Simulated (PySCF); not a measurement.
# LiBr (charge −1, doublet): what the fields show

| atom | x (Å) | y (Å) | z (Å) |
| --- | --- | --- | --- |
| Li | 0.0000 | 0.0000 | -2.1444 |
| Br | 0.0000 | 0.0000 | 0.1906 |

Theory: PBE0/aug-pcseg-1, non-relativistic, at a bond length of 2.335 Å in PySCF 2.14.0.

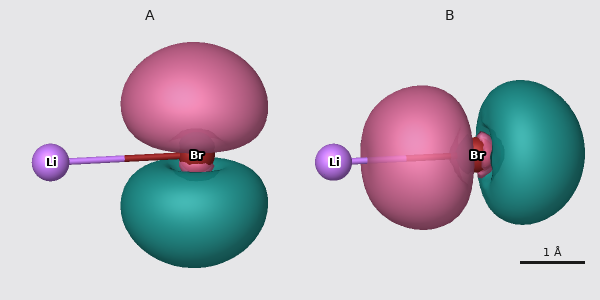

Figure 1. Two frontier β-spin orbitals, each drawn at the value that holds 80 % of its norm (teal and pink are the two phases), in no order; of a degenerate pair one member is drawn.

### Name the orbitals and rank them from lowest to highest energy.

Orbital B: σ, occupied in this spin, −3.81 eV; mainly on Br (95 %).
Orbital A: π, occupied in this spin, −3.21 eV; mainly on Br (100 %).

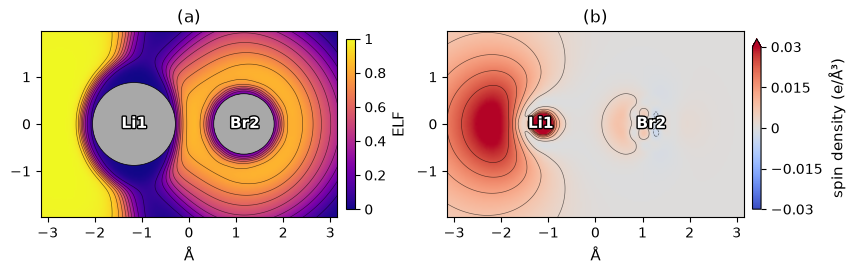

Figure 2. (a) ELF; (b) spin density (α minus β) on a plane that holds the molecular axis. Grey discs cover the atomic cores in the ELF map.

### Describe what can be read from this map.

The plane passes through Li and Br nuclei.
Li–Br (2.33 Å): the ELF peaks at about 0.85 in the valence shell of Br, 1.1 Å from its nucleus, and falls to about 0.05 next to Li (a largely ionic contact).
The unpaired spin (1 electron) lies mostly on Li1 (about 1.0), in electrons by Hirshfeld's partition.
